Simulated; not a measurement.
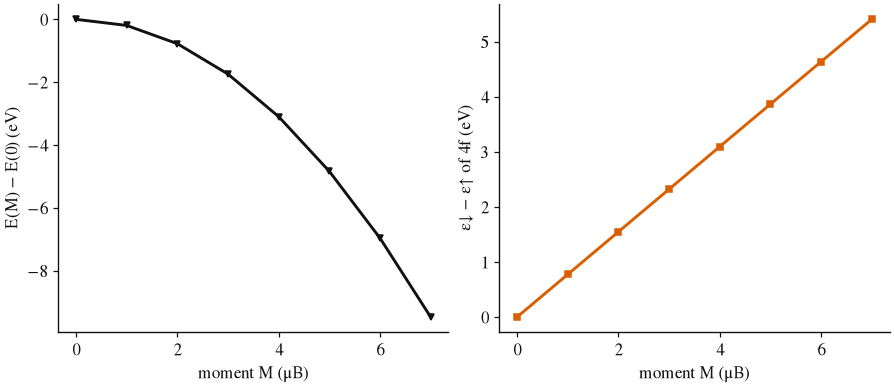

For Gd³⁺ in [Xe] 4f7, the spin moment of the 4f shell is fixed at a series of values. All numbers are computed, not measured: scalar-relativistic Kohn-Sham, PBE, spin-polarised, spherical densities, finite nucleus (the in-house radial solver). The plot shows the energy and the exchange splitting.

> Describe both curves.

The energy falls with the moment, to −9.48 eV at M = 7 μB, the largest moment run, in line with Hund's first rule (at fractional spins the functional's fractional-spin error adds to the fall). A fit E = −I M²/4 gives an exchange integral I of about 0.77 eV, and the exchange splitting grows nearly in proportion to M, to 5.41 eV (0.77 eV per μB).

Run times: 8 timed runs behind this needed 0.26 to 0.29 s of wall time each (median 0.28 s), on one thread (processor not recorded).
